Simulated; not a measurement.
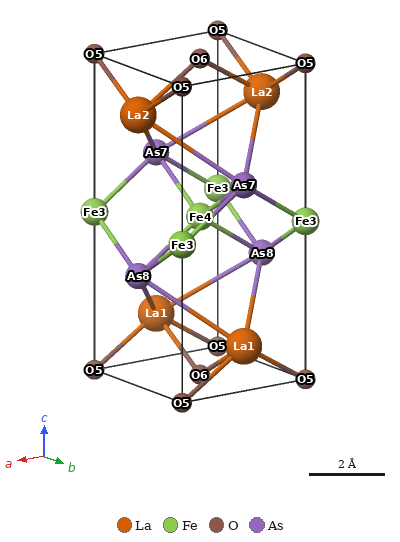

Figure 1. The structure as given in the input (ball-and-stick view of the cell of the calculation, seen at an oblique angle; atoms are numbered from 1 in the order of the input). An atom can appear more than once, as a periodic image.

Run report: LaFeAsO, single-point calculation (part 1 of 2)

The run: single-point calculation of LaFeAsO (8 atoms in the cell). Method and program: DFT PBEsol, scalar-relativistic, plane waves, PAW, spin-polarised.

The structure was built on a prototype by a generator; it need not be a known phase. Figures and captions count atoms from 1; the log counts them from 0 in places.

Input:
```yaml
crystal:
  lattice:
    - [4.04876664, 0.0, 0.0]
    - [0.0, 4.04876664, 0.0]
    - [0.0, 0.0, 8.76981919]
  atoms:
    - { symbol: La, position: [0.5, 0.0, 0.1415] }
    - { symbol: La, position: [0.0, 0.5, 0.8585] }
    - { symbol: Fe, position: [0.0, 0.0, 0.5], spin: 2.5 }
    - { symbol: Fe, position: [0.5, 0.5, 0.5], spin: 2.5 }
    - { symbol: O, position: [0.0, 0.0, 0.0] }
    - { symbol: O, position: [0.5, 0.5, 0.0] }
    - { symbol: As, position: [0.5, 0.0, 0.6512] }
    - { symbol: As, position: [0.0, 0.5, 0.3488] }
basis:
  ecutwfc: 420
kpoints:
  mp_grid: { grid: [4, 4, 2] }
hamiltonian:
  xc: pbesol
scf:
  occupations: { method: gaussian, width: 0.1 }
  lower_state_search: "off"
output:
  forces: true
  stress: true
  eigenvalues: true
  populations: true
magnetization:
  spin_polarized: true
```

Hardware: 8 threads of Intel Xeon (Granite Rapids), 32 GiB of memory available, shared host.

Command:
```bash
dft run input.yaml --threads 8 --pin off --max-ram 14336MiB --backend cpu --events-out ev --progress --plain --runs-dir out
```

What the program printed:
```
La: projections on atomic orbitals take those of the free atom [Kr 4d10] 4f0 5s2 5p6 5d1 6s2, of charge +0.00 (hamiltonian.pseudopotentials.projection_atoms); the dataset's partial waves leave at most 1.9e-5 of an orbital's norm unspanned inside its sphere
Engine: dft, x86_64-unknown-linux-gnu
Pseudopotentials: kind: paw
Pseudopotential: La, paw, valence charge 11, recommended cutoff 420 eV (normal), La.paw
Pseudopotential: Fe, paw, valence charge 16, recommended cutoff 420 eV (normal), Fe.paw
Pseudopotential: O, paw, valence charge 6, recommended cutoff 420 eV (normal), O.paw
Pseudopotential: As, paw, valence charge 15, recommended cutoff 420 eV (normal), As.paw
Functional definition: PBEsol
  exchange = pbesol_x
  correlation = pbesol_c
Crystal: 8 atoms, lattice volume = 143.759 Å³
Basis set: ecut = 420 eV, 2781 PW (Γ), exchange–correlation on 60×60×120 points (8 copies of the dense FFT grid, shifted against one another)
Bands: 61, of which v1, the nominal top of the filled ones, is band 48 counted from 1 (47 counted from 0)
Symmetry: 16 space group operations
Space group: P4/nmm (ITA 129), of the structure as read, at distance tolerance 5.2e-5 Å
Magnetic group: BNS 129.411 (UNI 1071), of the structure as read, at distance tolerance 5.2e-5 Å
k-points: 12 of 32
Non-local potential: La, projectors of the file, l = 0: 3, l = 1: 2, l = 2: 2, l = 3: 3
Non-local potential: Fe, projectors of the file, l = 0: 3, l = 1: 2, l = 2: 3, l = 3: 1
Non-local potential: O, projectors of the file, l = 0: 2, l = 1: 2, l = 2: 1
Non-local potential: As, projectors of the file, l = 0: 2, l = 1: 2, l = 2: 3, l = 3: 1
PAW form: soft (Blöchl's): semilocal exchange-correlation on the pseudo side does not see the compensation charge
PAW frozen core: La, regenerated for the run's functional, and the local potential with it (the file was generated under x = pbe(κ = 0.804, μ = 0.2195149727645171), c = pbe(β = 0.06672455060314922))
PAW frozen core: Fe, regenerated for the run's functional, and the local potential with it (the file was generated under x = pbe(κ = 0.804, μ = 0.2195149727645171), c = pbe(β = 0.06672455060314922))
PAW frozen core: O, regenerated for the run's functional, and the local potential with it (the file was generated under x = pbe(κ = 0.804, μ = 0.2195149727645171), c = pbe(β = 0.06672455060314922))
PAW frozen core: As, regenerated for the run's functional, and the local potential with it (the file was generated under x = pbe(κ = 0.804, μ = 0.2195149727645171), c = pbe(β = 0.06672455060314922))
PAW one-centre angular grid: La, 590 points (default); XC on 64 Gauss nodes
PAW one-centre angular grid: Fe, 590 points (default); XC on 64 Gauss nodes
PAW one-centre angular grid: O, 110 points (default); XC on 64 Gauss nodes
PAW one-centre angular grid: As, 590 points (default); XC on 64 Gauss nodes
Initial density: superposition of atomic densities (chi_scale 0.1, normalization cell, long waves kept (reshape's long-wave potential 0.64 eV rms))
Starting moments: Σ|m| = 5 μB on 2 of 8 sites
Initial wavefunctions: pseudopotential atomic-orbital guess
Functional: x = pbesol(κ = 0.804, μ = 0.12345679012345678), c = pbesol(β = 0.046)
SCF iter   1: F=—  HF=-31980.231725 eV  |F-HF|=—  |Δ(HF+E_count)|=         —  Δρ=1.15e-1 (↑5.03e-2 ↓1.15e-1)  dr2=7.03e1  dr2_m=3.60e0  M=2.053 μB ∫|m|=2.723 μB  β_m=0.30  ethr=3.10e-3  ⟨swp⟩=5.6  Hψ=5229  notcnv=0
preconditioner: auto → Kerker (q_TF=auto, 2.551 Å⁻¹)  [metal: Δε(μ)=0.009 eV  Ē_g=8.929 eV  σ=0.100 eV  W_gap=0.05  n_scr=38 (ndim 8)  ℏωp=23.2 eV  f_vac=0.000  D(μ)=9.56/eV (n_scr^D=92)]
spin=Collinear: Kerker preconditioning applied to the charge; magnetization (m = ρ↑ − ρ↓) channel mixes plain (no charge-response kernel on spin).
SCF iter   2: F=—  HF=-31978.930162 eV  |F-HF|=—  |Δ(HF+E_count)|=    1.30e0  Δρ=6.59e-2 (↑6.59e-2 ↓4.50e-2)  dr2=1.25e1  dr2_m=2.30e-1  M=3.459 μB ∫|m|=3.923 μB  β_m=0.30  ethr=3.10e-3  ⟨swp⟩=4.2  Hψ=3315  notcnv=0  defer=161
SCF iter   3: F=—  HF=-31977.633411 eV  |F-HF|=—  |Δ(HF+E_count)|=    1.30e0  Δρ=2.32e-2 (↑2.00e-2 ↓2.32e-2)  dr2=3.88e0  dr2_m=4.26e-1  M=2.785 μB ∫|m|=3.454 μB  β_m=0.30  ethr=3.10e-3  ⟨swp⟩=3.2  Hψ=3073  notcnv=0  defer=145
SCF iter   4: F=—  HF=-31977.443729 eV  |F-HF|=—  |Δ(HF+E_count)|=   1.90e-1  Δρ=2.00e-2 (↑1.54e-2 ↓2.00e-2)  dr2=2.62e0  dr2_m=3.21e-1  M=2.625 μB ∫|m|=3.345 μB  β_m=0.30  ethr=3.10e-3  ⟨swp⟩=2.1  Hψ=1826  notcnv=0  defer=148
SCF iter   5: F=—  HF=-31977.149662 eV  |F-HF|=—  |Δ(HF+E_count)|=   2.94e-1  Δρ=1.02e-2 (↑8.33e-3 ↓1.02e-2)  dr2=4.32e-1  dr2_m=8.38e-2  M=2.770 μB ∫|m|=3.459 μB  β_m=1.00  ethr=2.73e-3  ⟨swp⟩=3.0  Hψ=1963  notcnv=0  defer=151
SCF iter   6: F=—  HF=-31977.148992 eV  |F-HF|=—  |Δ(HF+E_count)|=   6.70e-4  Δρ=7.70e-3 (↑2.92e-3 ↓7.70e-3)  dr2=3.67e-1  dr2_m=1.86e-2  M=2.546 μB ∫|m|=3.346 μB  β_m=0.30  ethr=4.50e-4  ⟨swp⟩=2.2  Hψ=1809  notcnv=0  defer=160
SCF iter   7: F=—  HF=-31977.102001 eV  |F-HF|=—  |Δ(HF+E_count)|=   4.70e-2  Δρ=4.86e-3 (↑4.86e-3 ↓3.57e-3)  dr2=4.80e-2  dr2_m=1.30e-2  M=2.541 μB ∫|m|=3.342 μB  β_m=0.30  ethr=3.82e-4  ⟨swp⟩=3.2  Hψ=1970  notcnv=0  defer=160
Mixer restart at iter 7: flushing history
spin-set hold released at iteration 7 (site moments contracting): the magnetisation degrees of freedom join the quasi-Newton model from the next iteration; the mixer history was flushed
SCF iter   8: F=—  HF=-31977.101788 eV  |F-HF|=—  |Δ(HF+E_count)|=   2.13e-4  Δρ=5.57e-3 (↑3.52e-3 ↓5.57e-3)  dr2=4.88e-2  dr2_m=2.29e-2  M=2.446 μB ∫|m|=3.263 μB  β_m=0.65  ethr=5.00e-5  ⟨swp⟩=2.1  Hψ=2048  notcnv=0  defer=160
SCF iter   9: F=—  HF=-31977.109496 eV  |F-HF|=—  |Δ(HF+E_count)|=   7.71e-3  Δρ=6.68e-3 (↑6.68e-3 ↓4.67e-3)  dr2=2.54e-2  dr2_m=4.03e-2  M=2.300 μB ∫|m|=3.117 μB  β_m=0.82  ethr=5.00e-5  ⟨swp⟩=1.7  Hψ=1493  notcnv=0  defer=160
SCF iter  10: F=—  HF=-31977.124525 eV  |F-HF|=—  |Δ(HF+E_count)|=   1.50e-2  Δρ=1.12e-2 (↑5.88e-3 ↓1.12e-2)  dr2=8.33e-2  dr2_m=9.33e-2  M=1.999 μB ∫|m|=2.842 μB  β_m=0.91  ethr=2.65e-5  ⟨swp⟩=2.0  Hψ=2083  notcnv=0  defer=160  recentre
SCF iter  11: F=—  HF=-31977.126734 eV  |F-HF|=—  |Δ(HF+E_count)|=   2.21e-3  Δρ=1.20e-2 (↑5.45e-3 ↓1.20e-2)  dr2=1.09e-1  dr2_m=9.65e-2  M=1.994 μB ∫|m|=2.842 μB  β_m=0.72  ethr=2.65e-5  ⟨swp⟩=1.0  Hψ=1294  notcnv=0  defer=160
SCF iter  12: F=—  HF=-31977.105971 eV  |F-HF|=—  |Δ(HF+E_count)|=   2.08e-2  Δρ=7.32e-3 (↑5.13e-3 ↓7.32e-3)  dr2=2.62e-2  dr2_m=4.90e-2  M=2.318 μB ∫|m|=3.154 μB  β_m=0.98  ethr=2.65e-5  ⟨swp⟩=2.0  Hψ=1653  notcnv=0  defer=160
SCF iter  13: F=—  HF=-31977.085202 eV  |F-HF|=—  |Δ(HF+E_count)|=   2.08e-2  Δρ=6.42e-3 (↑5.58e-3 ↓6.42e-3)  dr2=9.05e-3  dr2_m=4.54e-2  M=2.680 μB ∫|m|=3.520 μB  β_m=0.68  ethr=2.65e-5  ⟨swp⟩=2.4  Hψ=2055  notcnv=0  defer=160
SCF iter  14: F=—  HF=-31977.067253 eV  |F-HF|=—  |Δ(HF+E_count)|=   1.79e-2  Δρ=7.23e-3 (↑7.23e-3 ↓6.99e-3)  dr2=6.10e-3  dr2_m=6.31e-2  M=2.916 μB ∫|m|=3.761 μB  β_m=0.17  ethr=9.43e-6  ⟨swp⟩=2.0  Hψ=2584  notcnv=0  defer=164
SCF iter  15: F=—  HF=-31977.088613 eV  |F-HF|=—  |Δ(HF+E_count)|=   2.14e-2  Δρ=5.68e-3 (↑5.66e-3 ↓5.68e-3)  dr2=5.98e-3  dr2_m=3.83e-2  M=2.634 μB ∫|m|=3.470 μB  β_m=0.86  ethr=6.35e-6  ⟨swp⟩=2.0  Hψ=1883  notcnv=0  defer=170
SCF iter  16: F=—  HF=-31977.132100 eV  |F-HF|=—  |Δ(HF+E_count)|=   4.35e-2  Δρ=1.09e-2 (↑9.68e-3 ↓1.09e-2)  dr2=1.64e-2  dr2_m=1.30e-1  M=1.814 μB ∫|m|=2.641 μB  β_m=0.93  ethr=6.23e-6  ⟨swp⟩=2.9  Hψ=2632  notcnv=0  defer=170  recentre
SCF iter  17: F=—  HF=-31977.083370 eV  |F-HF|=—  |Δ(HF+E_count)|=   4.87e-2  Δρ=6.84e-3 (↑5.61e-3 ↓6.84e-3)  dr2=8.37e-3  dr2_m=4.76e-2  M=2.704 μB ∫|m|=3.547 μB  β_m=0.22  ethr=6.23e-6  ⟨swp⟩=3.0  Hψ=2804  notcnv=0  defer=168
SCF iter  18: F=—  HF=-31977.066076 eV  |F-HF|=—  |Δ(HF+E_count)|=   1.73e-2  Δρ=6.69e-3 (↑6.69e-3 ↓6.57e-3)  dr2=6.28e-3  dr2_m=5.28e-2  M=2.945 μB ∫|m|=3.787 μB  β_m=0.98  ethr=6.23e-6  ⟨swp⟩=2.0  Hψ=2383  notcnv=0  defer=168
SCF iter  19: F=—  HF=-31977.018816 eV  |F-HF|=—  |Δ(HF+E_count)|=   4.73e-2  Δρ=5.72e-3 (↑4.81e-3 ↓5.72e-3)  dr2=1.16e-2  dr2_m=3.00e-2  M=3.922 μB ∫|m|=4.601 μB  β_m=0.99  ethr=6.23e-6  ⟨swp⟩=2.9  Hψ=2709  notcnv=0  defer=168
SCF iter  20: F=—  HF=-31976.994218 eV  |F-HF|=—  |Δ(HF+E_count)|=   2.46e-2  Δρ=8.33e-3 (↑8.33e-3 ↓8.31e-3)  dr2=2.69e-2  dr2_m=7.56e-2  M=4.340 μB ∫|m|=4.936 μB  β_m=0.86  ethr=6.23e-6  ⟨swp⟩=2.2  Hψ=2554  notcnv=0  defer=162  recentre
SCF iter  21: F=—  HF=-31976.996711 eV  |F-HF|=—  |Δ(HF+E_count)|=   2.49e-3  Δρ=7.98e-3 (↑7.98e-3 ↓7.79e-3)  dr2=2.61e-2  dr2_m=6.73e-2  M=4.314 μB ∫|m|=4.916 μB  β_m=0.93  ethr=6.23e-6  ⟨swp⟩=1.1  Hψ=1315  notcnv=0  defer=162
SCF iter  22: F=—  HF=-31976.968674 eV  |F-HF|=—  |Δ(HF+E_count)|=   2.80e-2  Δρ=1.24e-2 (↑1.24e-2 ↓1.12e-2)  dr2=4.62e-2  dr2_m=1.56e-1  M=4.502 μB ∫|m|=5.071 μB  β_m=0.43  ethr=6.23e-6  ⟨swp⟩=2.0  Hψ=1798  notcnv=0  defer=162
SCF iter  23: F=—  HF=-31976.997835 eV  |F-HF|=—  |Δ(HF+E_count)|=   2.92e-2  Δρ=7.80e-3 (↑7.53e-3 ↓7.80e-3)  dr2=2.68e-2  dr2_m=6.20e-2  M=4.312 μB ∫|m|=4.912 μB  β_m=0.11  ethr=6.23e-6  ⟨swp⟩=2.0  Hψ=1877  notcnv=0  defer=162
SCF iter  24: F=—  HF=-31977.012853 eV  |F-HF|=—  |Δ(HF+E_count)|=   1.50e-2  Δρ=6.28e-3 (↑6.28e-3 ↓5.43e-3)  dr2=2.95e-2  dr2_m=3.44e-2  M=4.084 μB ∫|m|=4.741 μB  β_m=0.19  ethr=6.23e-6  ⟨swp⟩=2.0  Hψ=2174  notcnv=0  defer=161
SCF iter  25: F=—  HF=-31977.044881 eV  |F-HF|=—  |Δ(HF+E_count)|=   3.20e-2  Δρ=7.80e-3 (↑7.80e-3 ↓6.12e-3)  dr2=8.79e-3  dr2_m=5.94e-2  M=3.256 μB ∫|m|=4.084 μB  β_m=0.39  ethr=6.23e-6  ⟨swp⟩=2.7  Hψ=2787  notcnv=0  defer=160
SCF iter  26: F=—  HF=-31977.079035 eV  |F-HF|=—  |Δ(HF+E_count)|=   3.42e-2  Δρ=6.84e-3 (↑6.84e-3 ↓5.41e-3)  dr2=6.68e-3  dr2_m=4.58e-2  M=2.769 μB ∫|m|=3.624 μB  β_m=0.70  ethr=6.23e-6  ⟨swp⟩=2.2  Hψ=2606  notcnv=0  defer=160
SCF iter  27: F=—  HF=-31977.108628 eV  |F-HF|=—  |Δ(HF+E_count)|=   2.96e-2  Δρ=7.85e-3 (↑7.85e-3 ↓6.06e-3)  dr2=1.34e-2  dr2_m=5.76e-2  M=2.232 μB ∫|m|=3.077 μB  β_m=0.85  ethr=6.23e-6  ⟨swp⟩=2.4  Hψ=2556  notcnv=0  defer=160
SCF iter  28: F=—  HF=-31977.138802 eV  |F-HF|=—  |Δ(HF+E_count)|=   3.02e-2  Δρ=1.17e-2 (↑1.17e-2 ↓9.81e-3)  dr2=2.16e-2  dr2_m=1.38e-1  M=1.746 μB ∫|m|=2.571 μB  β_m=0.71  ethr=6.23e-6  ⟨swp⟩=2.0  Hψ=2334  notcnv=0  defer=160  recentre
SCF iter  29: F=—  HF=-31977.111403 eV  |F-HF|=—  |Δ(HF+E_count)|=   2.74e-2  Δρ=8.08e-3 (↑8.08e-3 ↓6.82e-3)  dr2=1.01e-2  dr2_m=6.66e-2  M=2.166 μB ∫|m|=3.009 μB  β_m=0.86  ethr=6.23e-6  ⟨swp⟩=2.0  Hψ=1833  notcnv=0  defer=160
SCF iter  30: F=—  HF=-31977.108417 eV  |F-HF|=—  |Δ(HF+E_count)|=   2.99e-3  Δρ=7.38e-3 (↑7.38e-3 ↓6.59e-3)  dr2=7.92e-3  dr2_m=5.76e-2  M=2.228 μB ∫|m|=3.074 μB  β_m=0.84  ethr=6.23e-6  ⟨swp⟩=1.8  Hψ=1359  notcnv=0  defer=160
SCF iter  31: F=—  HF=-31977.104639 eV  |F-HF|=—  |Δ(HF+E_count)|=   3.78e-3  Δρ=6.50e-3 (↑6.50e-3 ↓6.45e-3)  dr2=6.03e-3  dr2_m=4.84e-2  M=2.309 μB ∫|m|=3.154 μB  β_m=0.12  ethr=6.23e-6  ⟨swp⟩=2.0  Hψ=1537  notcnv=0  defer=160
SCF iter  32: F=—  HF=-31977.099509 eV  |F-HF|=—  |Δ(HF+E_count)|=   5.13e-3  Δρ=6.05e-3 (↑6.05e-3 ↓5.73e-3)  dr2=6.45e-3  dr2_m=3.94e-2  M=2.430 μB ∫|m|=3.273 μB  β_m=0.08  ethr=6.23e-6  ⟨swp⟩=1.8  Hψ=1465  notcnv=0  defer=160
SCF iter  33: F=—  HF=-31977.090010 eV  |F-HF|=—  |Δ(HF+E_count)|=   9.50e-3  Δρ=5.69e-3 (↑5.69e-3 ↓5.69e-3)  dr2=5.24e-3  dr2_m=3.70e-2  M=2.609 μB ∫|m|=3.458 μB  β_m=0.07  ethr=6.23e-6  ⟨swp⟩=2.0  Hψ=1760  notcnv=0  defer=160
SCF iter  34: F=—  HF=-31977.077559 eV  |F-HF|=—  |Δ(HF+E_count)|=   1.25e-2  Δρ=6.75e-3 (↑6.75e-3 ↓6.18e-3)  dr2=5.75e-3  dr2_m=4.90e-2  M=2.787 μB ∫|m|=3.640 μB  β_m=0.16  ethr=5.46e-6  ⟨swp⟩=2.0  Hψ=1801  notcnv=0  defer=160
SCF iter  35: F=—  HF=-31977.039257 eV  |F-HF|=—  |Δ(HF+E_count)|=   3.83e-2  Δρ=6.81e-3 (↑6.81e-3 ↓6.37e-3)  dr2=9.79e-3  dr2_m=4.91e-2  M=3.392 μB ∫|m|=4.183 μB  β_m=0.08  ethr=5.46e-6  ⟨swp⟩=2.5  Hψ=2683  notcnv=0  defer=164
SCF iter  36: F=—  HF=-31977.060842 eV  |F-HF|=—  |Δ(HF+E_count)|=   2.16e-2  Δρ=7.24e-3 (↑7.24e-3 ↓7.04e-3)  dr2=1.48e-2  dr2_m=5.46e-2  M=3.058 μB ∫|m|=3.890 μB  β_m=0.25  ethr=5.46e-6  ⟨swp⟩=2.0  Hψ=1944  notcnv=0  defer=164
SCF iter  37: F=—  HF=-31977.005717 eV  |F-HF|=—  |Δ(HF+E_count)|=   5.51e-2  Δρ=6.89e-3 (↑6.89e-3 ↓6.87e-3)  dr2=3.38e-2  dr2_m=4.53e-2  M=4.265 μB ∫|m|=4.863 μB  β_m=0.04  ethr=5.46e-6  ⟨swp⟩=3.0  Hψ=2868  notcnv=0  defer=164
SCF iter  38: F=—  HF=-31977.026146 eV  |F-HF|=—  |Δ(HF+E_count)|=   2.04e-2  Δρ=5.84e-3 (↑5.84e-3 ↓5.60e-3)  dr2=1.43e-2  dr2_m=3.40e-2  M=3.722 μB ∫|m|=4.446 μB  β_m=0.11  ethr=5.46e-6  ⟨swp⟩=2.2  Hψ=2763  notcnv=0  defer=160
SCF iter  39: F=—  HF=-31977.105362 eV  |F-HF|=—  |Δ(HF+E_count)|=   7.92e-2  Δρ=6.96e-3 (↑6.96e-3 ↓6.03e-3)  dr2=8.18e-3  dr2_m=4.96e-2  M=2.304 μB ∫|m|=3.145 μB  β_m=0.04  ethr=5.46e-6  ⟨swp⟩=3.1  Hψ=3096  notcnv=0  defer=160
SCF iter  40: F=—  HF=-31977.209805 eV  |F-HF|=—  |Δ(HF+E_count)|=   1.04e-1  Δρ=6.44e-3 (↑6.44e-3 ↓5.58e-3)  dr2=3.33e-2  dr2_m=3.17e-2  M=1.302 μB ∫|m|=1.900 μB  β_m=0.04  ethr=5.46e-6  ⟨swp⟩=3.0  Hψ=3088  notcnv=0  defer=165
SCF iter  41: F=—  HF=-31977.229374 eV  |F-HF|=—  |Δ(HF+E_count)|=   1.96e-2  Δρ=1.19e-2 (↑7.38e-3 ↓1.19e-2)  dr2=1.38e-1  dr2_m=5.75e-2  M=0.026 μB ∫|m|=0.390 μB  β_m=0.11  ethr=5.46e-6  ⟨swp⟩=3.9  Hψ=3337  notcnv=0  defer=159  recentre
```

The PBEsol single point behind this (8 atoms in its input) took 16 s (wall time) on 8 threads of Intel Xeon 6975P-C (Granite Rapids). The machine was shared, so the time is rough. The program was a development build.
